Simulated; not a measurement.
# Si_i (6-fold void) (0) in a 54-atom cell of SiC (F-43m), part 2 of 2

Aim: the structure, spin and electronic states of Si_i (6-fold void) in SiC (F-43m) with charge 0. The model is a cell of 54 host atoms with 1 Si put in.

Plane-wave PAW DFT, r2SCAN; relaxation and single points of a defect supercell.

So far: The structure; Relaxing the atoms, r2SCAN.

### 2. Relaxing the atoms, r2SCAN (continued)

Level of this step: plane-wave PAW DFT, r2SCAN; relaxation of all atoms of a defect supercell.

Step by step:

```
step  energy less that of the first step (eV)  largest force component (eV/Å)
   1                                   0.0000                         18.2178
   2                                  -8.2707                          6.7376
   3                                 -10.3572                          2.5353
   4                                 -10.8923                          0.7385
   5                                 -11.1995                          0.7232
   6                                 -11.5328                          0.6931
   7                                 -11.7978                          0.0957
   8                                 -11.7983                          0.1095
   9                                 -11.7998                          0.0374
  10                                 -11.8000                          0.0138
```

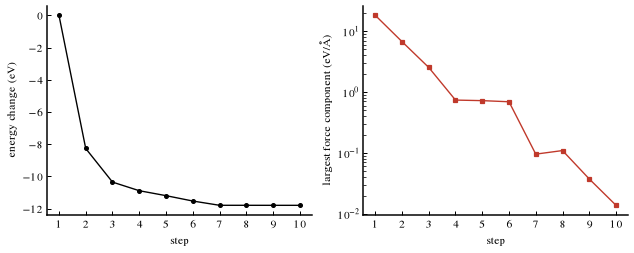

Energy and largest force along the relaxation.

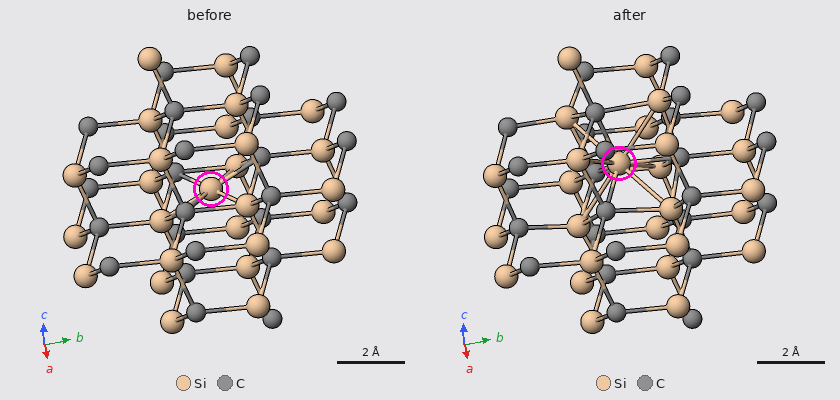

Before and after: the atoms that start within 5 Å of the centre. Si55, which moves most, is ringed if it is among them.

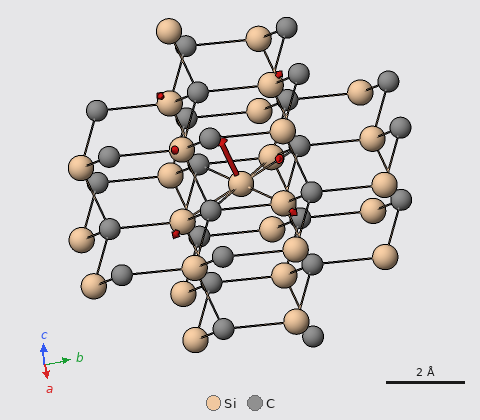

Displacements in the relaxation from the typed sites near the centre, exaggerated, the mean shift taken out; the longest in the cell stands for 0.92 Å.

The atoms that moved most (Å, from the sites as typed, ahead of the random displacement, the mean shift of all atoms taken out):

```
atom      dx      dy      dz  length
Si55   0.530   0.530  -0.540   0.924
Si23  -0.185  -0.011   0.009   0.186
Si11  -0.011  -0.185   0.009   0.186
Si29  -0.006  -0.006   0.181   0.181
 Si1  -0.011  -0.011  -0.166   0.166
Si19  -0.006   0.161   0.014   0.162
 Si7   0.161  -0.006   0.014   0.161
  C2  -0.029  -0.029   0.033   0.053
```

The largest force component ends at 0.0138 eV/Å, within the tolerance of 0.02 eV/Å. The energy fell by 11.80 eV, counted from the randomly displaced start.

Neighbours of Si55 at the end:

```
atom  distance (Å)
  C2         1.853
  C6         1.854
 C12         1.854
 C24         1.854
 Si1         2.349
Si11         2.349
Si23         2.349
 Si7         2.353
Si19         2.354
Si29         2.354
```

Among the atoms that came to bonding distance: Si1–Si55 2.35 Å (from 2.83); C2–Si55 1.85 Å (from 2.83); Si7–Si55 2.35 Å (from 2.83).

### 3. Single point

This run also reports how far each state near the gap is spread, and the spin density at the nuclei.

Contents of q0_M2.point/input.yaml:

```yaml
crystal:
  checkpoint: "../q0_M2.relax.run"
  host: checkpoint
basis:
  ecutwfc: 500
  xc_grid: 2
hamiltonian:
  xc: r2scan
kpoints:
  mp_grid: { grid: [2, 2, 2], shift: [0.5, 0.5, 0.5] }
magnetization:
  spin_polarized: true
  initial_magnetization: 2
  spin_locking: { lock_magnetization: hard }
scf:
  occupations: { method: fixed }
  max_iter: 80
output:
  forces: true
  eigenvalues: true
  charged_corrections:
    epsilon: 7.01
    static_epsilon: 10.34
    defect_position: [0.208333, 0.208333, 0.708333]
  eigenstates: { localisation: true }
  populations: true
  efg: {}
  band_densities: [{ bands: [v1, v1] }, { bands: [c1, c1] }]
  write_density: true
  write_potential: true
  volumetric_format: npy
  elf: true
checkpoint:
  read: "../q0_M2.relax.run"
  write: "../q0_M2.point.run"
  compress: false
  write_wavefunctions: false
  write_every: 100000
```

The run is started by

```console
dft run input.yaml --threads 4 --pin off --max-ram 7536MiB --backend cpu --events-out ev --progress --plain --runs-dir out
```

Numbers of over 12 decimals in the logs are rounded to 6 here.

Log:

```text
[...]
crystal.checkpoint: the structure is that of <dir>, a `relax` run, at its step 10: its result, under r2scan at a charge of 0 e; 55 atoms read, 0 with a starting moment; crystal.structure_sha256 for this input is
[...]
Crystal: 55 atoms, lattice volume = 558.130 Å³
Basis set: ecut = 500 eV, 14163 PW (Γ), exchange–correlation on 144×144×144 points (8 copies of the dense FFT grid, shifted against one another)
Bands: 166, of which v1, the nominal top of the filled ones, is band 110 counted from 1 (109 counted from 0)
Symmetry: 1 space group operations
[...]
k-points: 4 of 8 (time reversal used)
[...]
Stability of the state it starts from, as read at its close in the collinear treatment: not read, because the mixer in use, unlike msr1, does not test its closes by its own steps (another_mixer); its run was given moments
Starting moments: Σ|m| = 2 μB on 55 of 55 sites; this step starts from the density that it was given
[...]
SCF iter   1: F=—  HF=-24694.572777 eV  |F-HF|=—  |Δ(HF+E_count)|=         —  Δρ=2.54e-7 (↑2.53e-7 ↓2.54e-7)  dr2=1.23e-9  dr2_τ=5.06e-12  dr2_m=6.14e-13  M=2.000 μB ∫|m|=2.039 μB  β_m=1.20  ethr=1.92e-12  ⟨swp⟩=3.4  Hψ=3090  notcnv=0
[...]
SCF iter   2: F=-24694.572777 eV  HF=-24694.572777 eV  |F-HF|=2.62e-10  |Δ(HF+E_count)|=  2.18e-10  Δρ=1.93e-7 (↑1.93e-7 ↓1.93e-7)  dr2=7.05e-10  dr2_τ=2.91e-12  dr2_m=5.93e-14  M=2.000 μB ∫|m|=2.039 μB  ethr=1.00e-12  ⟨swp⟩=5.4  Hψ=4742  notcnv=0
SCF 1 converged in 2 iterations: F = -24694.572777 eV  dr2 = 7.05e-10
[...]
this state was not tested for a lower state beside it, because the mixer in use, unlike msr1, does not test its closes by its own steps (another_mixer; see scf.mixing.algorithm and scf.lower_state_search)
SCF converged after 2 iterations
Magnetization: 2.0000 μB (111.0000 up, 109.0000 down)
Absolute magnetization: 2.0402 μB (∫|ρ↑−ρ↓|, with the PAW one-centre terms)
[...]
Per-site moments (μB) at R_I (Å): [(0.013223, 0.752005), (0.013311, 0.764443), (0.0093117, 0.774459), [... 52 left out ...]
Free energy (F): -24694.572777 eV
[...]
Internal energy: -24694.572777 eV  (E = F + TS)
E sigma→0 (E₀):  -24694.572777 eV
Fermi energy:    12.376549 (↑ 12.510401, ↓ 12.117636) eV
[...]
--- Forces (eV/Å), atoms counted from 1 ---
  atom   1  Si    -0.00361453     0.00649271     0.00572375
  atom   2  C      0.00973040     0.01294733    -0.01184481
  [... 3 atoms left out ...]
  atom   6  C     -0.01109054    -0.00757636    -0.00865802
  [... 4 atoms left out ...]
  atom  11  Si    -0.00497808     0.00347868     0.00399208
  atom  12  C      0.00891517    -0.00976337     0.00470910
  [... 10 atoms left out ...]
  atom  23  Si     0.00950377     0.00114571    -0.00049545
  atom  24  C     -0.01044792     0.00895593     0.00171228
  [... 2 atoms left out ...]
  atom  27  Si     0.01388716     0.00078014     0.00496671
  atom  28  C     -0.00289681    -0.00243321    -0.00547185
  atom  29  Si    -0.01199776    -0.01068049    -0.00422531
  [... 25 atoms left out ...]
  atom  55  Si    -0.00680042    -0.00033906     0.00518194
  max |Σ_I F_I| component: 1.08e-2 eV/Å
--- PAW observables at the nuclei: V_zz in 10²¹ V/m², potentials from the cell's mean, atoms counted from 1 ---
  [... 2 lines on atoms farther from the defect left out ...]
  atom   2  C  V_zz =    +0.209418   η = 0.2249   by run symmetry: allowed
            electrostatic potential = -417.753285 V   contact ρ = 865.620176 e/Å³   contact ρ_s (e/Å³): all electrons +0.487527, valence +0.461423
  [... 6 lines on atoms farther from the defect left out ...]
  atom   6  C  V_zz =    +0.185869   η = 0.0129   by run symmetry: allowed
[...]
atom  11  Si V_zz =    -5.297581   η = 0.4601   by run symmetry: allowed
[...]
atom  12  C  V_zz =    +0.211813   η = 0.2301   by run symmetry: allowed
[...]
atom  23  Si V_zz =    -5.298427   η = 0.4592   by run symmetry: allowed
[...]
atom  24  C  V_zz =    +0.212048   η = 0.2372   by run symmetry: allowed
[...]
atom  27  Si V_zz =    -0.366421   η = 0.3301   by run symmetry: allowed
[...]
atom  28  C  V_zz =    +0.238592   η = 0.7090   by run symmetry: allowed
[...]
atom  29  Si V_zz =    -5.163799   η = 0.4768   by run symmetry: allowed
[...]
atom  55  Si V_zz =    -0.131167   η = 0.0681   by run symmetry: allowed
[...]
--- Band table (eV; the first three rows and the last of 8) ---
[...]
[... further k-points left out ...]
--- Löwdin populations: 55 sites ---
  site symbol       q [e]    m [muB]
     0     Si      2.9070     0.0650
     1      C      4.9941     0.0372
  [... 3 atoms left out ...]
     5      C      4.9960     0.0287
  [... 4 atoms left out ...]
    10     Si      2.9070     0.0649
    11      C      4.9942     0.0372
  [... 10 atoms left out ...]
    22     Si      2.9071     0.0649
    23      C      4.9942     0.0371
  [... 2 atoms left out ...]
    26     Si      2.8903     0.0211
    27      C      5.0376     0.0122
    28     Si      2.9040     0.0709
  [... 25 atoms left out ...]
    54     Si      2.9000     0.1989
  spilling = 0.013593 (of n_electrons = 220.000000)
--- Band densities, each state counted as filled ---
  window                                       electrons  max residual (eV)  cut levels
  bands: [v1, v1]                    1.000000 + 1.000000             3.8e-6           2
  bands: [c1, c1]                    1.000000 + 1.000000             4.3e-6           1
```

Wall time 48 s (4 threads of Arm Neoverse V2, shared host); peak memory 2.8 GiB; 3.1 min of CPU time.

States next to the filling edge at the first k-point, on the run's own zero (eigenstates.tsv). The participation number counts the atoms that a state is spread over, of 55; bands count from 0.

```
spin  band  energy (eV)  occupation  participation  largest share on  share
down   103        8.820        1.00           32.1               C52   0.07
down   104        8.912        1.00           39.3               C52   0.05
down   105        8.912        1.00           39.3               C52   0.05
down   106        9.446        1.00           34.7               C46   0.06
down   107        9.446        1.00           34.7               C34   0.06
down   108       12.118        1.00           34.8              Si55   0.07
down   109       12.243        0.00           46.2              Si55   0.04
down   110       12.243        0.00           46.2              Si55   0.04
down   111       12.796        0.00           39.9              Si55   0.07
down   112       13.020        0.00           44.9              Si17   0.04
down   113       13.020        0.00           44.9              Si41   0.04
  up   105        8.881        1.00           38.8               C52   0.05
  up   106        9.415        1.00           34.2               C46   0.06
  up   107        9.415        1.00           34.2               C34   0.06
  up   108       11.921        1.00           40.1              Si55   0.06
  up   109       11.922        1.00           40.1              Si55   0.06
  up   110       11.929        1.00           35.3              Si55   0.07
  up   111       12.635        0.00           33.5              Si55   0.09
  up   112       12.822        0.00           43.3              Si17   0.04
  up   113       12.822        0.00           43.3              Si41   0.05
  up   114       13.237        0.00           41.7              Si55   0.06
  up   115       13.308        0.00           41.9               Si5   0.05
```

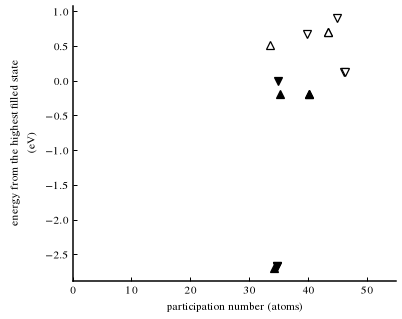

States next to the filling edge at the first k-point: energy against spread. Filled marks are occupied, open marks empty; triangles up and down are the spins.

Under r2SCAN at the first k-point of a 2×2×2 shifted mesh, the highest filled state is spin down, spread over 35 of 55 atoms, and the lowest empty one, 0.13 eV above it, is spin down, spread over 46 of 55 atoms.

Valence electrons by atom (Löwdin), nearest atoms first, with the excess over far atoms of the same element, which can also hold differences between inequivalent host sites (the log counts sites from 0):

```
atom  distance from the centre (Å)  electrons  excess
Si55                          0.92      2.900  -0.002
 C12                          1.77      4.994  -0.038
 C24                          1.77      4.994  -0.038
  C6                          1.78      4.996  -0.037
Si29                          1.97      2.904   0.002
Si11                          1.97      2.907   0.005
Si23                          1.97      2.907   0.005
  C2                          2.78      4.994  -0.039
```

The largest moments in the atoms' spheres: Si55 0.05, Si5 0.02, Si19 0.01, Si7 0.01, Si29 0.01, C2 0.01 μB.

Isotropic hyperfine couplings from the contact spin densities (Fermi contact term with core polarisation, no dipolar part), the largest:

```
atom  isotope  distance from the centre (Å)  contact spin density (e/Å³)  A (MHz)
Si55     29Si                          0.92                        0.911    -60.0
  C6      13C                          1.78                        0.504     42.0
  C2      13C                          2.78                        0.488     40.6
 C12      13C                          1.77                        0.487     40.6
 C24      13C                          1.77                        0.486     40.5
 Si5     29Si                          3.61                        0.390    -25.7
  C4      13C                          4.19                        0.210     17.5
 C18      13C                          4.71                        0.210     17.5
 C42      13C                          4.71                        0.210     17.5
 C36      13C                          3.60                        0.206     17.1
```

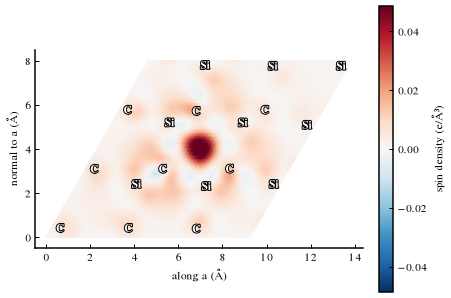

Spin density in the ab plane at fractional z = 0.708, through the centre, with atoms of Si and C within 0.45 Å of it.

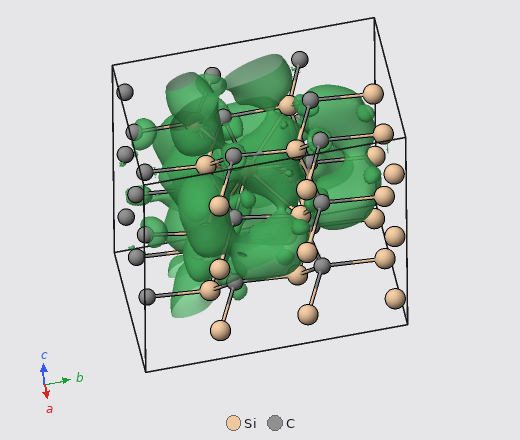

Surfaces of spin density = ±0.0072 e/Å³, which hold about 50 % of the integral of its size. The two colours are the two signs. Bonds to atoms that aren't drawn are left out.

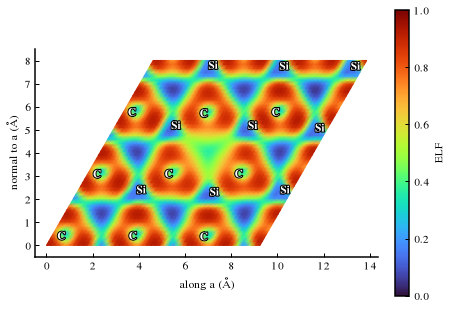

ELF in the ab plane at fractional z = 0.708, through the centre, with atoms of Si and C within 0.45 Å of it. It is the smooth field of the valence electrons, not physical close to the nuclei.

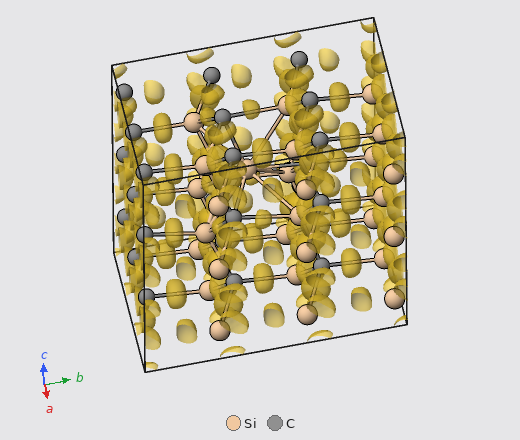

Surface of ELF = 0.85. Bonds to atoms that aren't drawn are left out.

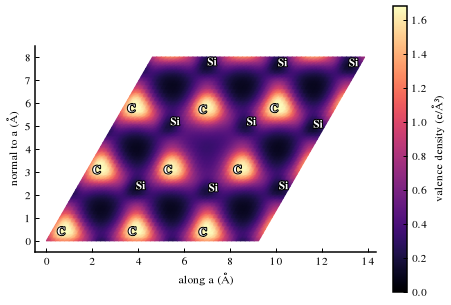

Valence density in the ab plane at fractional z = 0.708, through the centre, with atoms of Si and C within 0.45 Å of it. It is the smooth field of the valence electrons, not physical close to the nuclei.

### 4. Results

- charge: 0
- total moment: 2.00 μB, locked in the input
- energy gained in the first finished relaxation of this state as set up: 11.80 eV, from the start as set up
- largest displacement from the places given at the start: 0.92 Å
- neighbours of Si55: C 1.85, C 1.85, C 1.85, C 1.85, Si 2.35, Si 2.35, Si 2.35, Si 2.35, Si 2.35, Si 2.35 Å
- highest filled state at the first k-point: spin down, spread over 35 of 55 atoms
- lowest empty state at the first k-point: 0.13 eV above it, spin down, spread over 46 of 55 atoms

**Reading.** At charge 0 the cell relaxes by 11.80 eV from its start (a figure that depends in part on that start) in its first finished relaxation; after the last one (r2SCAN) atoms stand up to 0.92 Å from the places given at the start; at the first k-point the highest filled state is spread over 35 of 55 atoms and the lowest empty one lies 0.13 eV above it. The energy fell by 11.800 eV from the randomly displaced start; against the sites as typed, Si55 ends farthest off, by 0.92 Å, once the mean shift is taken out. Si55 ends 0.92 Å from where it was put, so the defect's name tells the start alone. Under r2SCAN the spin or a carrier reads as spread out; as far as it is, those hyperfine couplings shrink as the cell grows and aren't those of a centre alone. Keep in mind: r2SCAN makes the gap too small and tends to spread out bound carriers.

[Logs are printed without paths, hosts, clocks, repeated set-up lines and the standing remarks that a program may print on its own settings, such as how far it seeks lower states.]

[Hosts, paths, dates, database ids (printed as entryN), source tags and the programs' standing remarks are cut or masked in the printed files.]

[A defect's name tells the site on which it was built; relaxed atoms can leave that site.]

[For some hosts the program warned that the k-mesh of the response run may be too coarse for force constants and the static dielectric constant; such warnings are not shown here.]
